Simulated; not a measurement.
# Band structure of honeycomb CdS monolayer

Honeycomb CdS monolayer; a = 4.231 Å in the plane. The bands below were taken from a PBE calculation by the program (a plane-wave cutoff of 420 eV and 12 × 12 × 1 k-points). Zero is the top of the valence band.

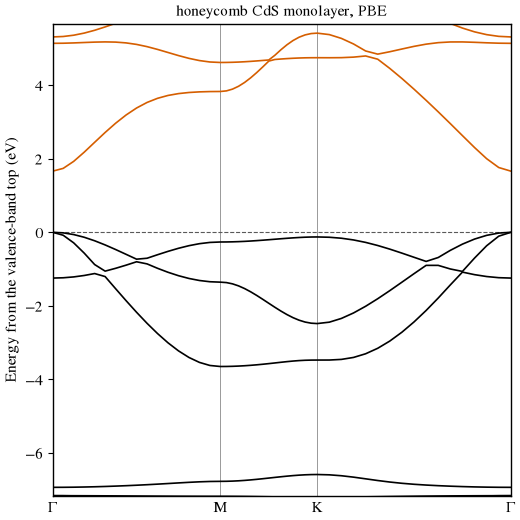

**Where on the path is the highest filled state?** At Γ.

**Where is the bottom of the conduction band?** At Γ.

**Is the gap on this path direct, and how large is it?** Direct, 1.66 eV.

Gaps from PBE tend to fall short of measured ones, often by a third or more. Spin–orbit coupling isn't included.

The run (SCF, bands and DOS, PBE-D3(BJ), CdS, 2 atoms, k-mesh 12×12×1, cutoff 420 eV) took 8.2 s on 2 threads of Arm Neoverse V2, shared host.
